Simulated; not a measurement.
# Mg on the B site in BN: how the atoms around it move

Mg on the B site in BN, a crystal with space group P6₃mc: charge state +1, in a supercell of 128 atoms whose total spin moment was set to 2 μB. The atoms were relaxed with r²SCAN.

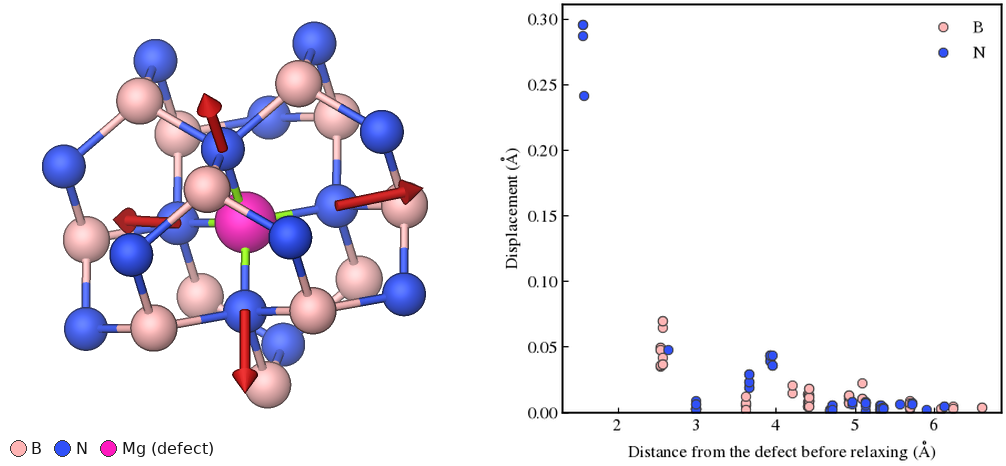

Left: the surroundings of the defect before relaxing, with arrows 5 times as long as the displacements. Right: how far each other atom moves.

The nearest neighbours of the Mg atom are four N. Their distance from it grows from 1.56 to 1.84 Å on average. The largest displacement of another atom is 0.30 Å; beyond 4.9 Å, half the shortest distance between a defect and its periodic image, no atom moves by more than 0.03 Å.

Cost of the run (relaxation of atoms, r2SCAN, spin-polarised, MgB63N64, 128 atoms, charge +1, k-mesh 1×1×1, cutoff 500 eV): 12 min of wall time on 4 threads of Arm Neoverse V1, shared host.
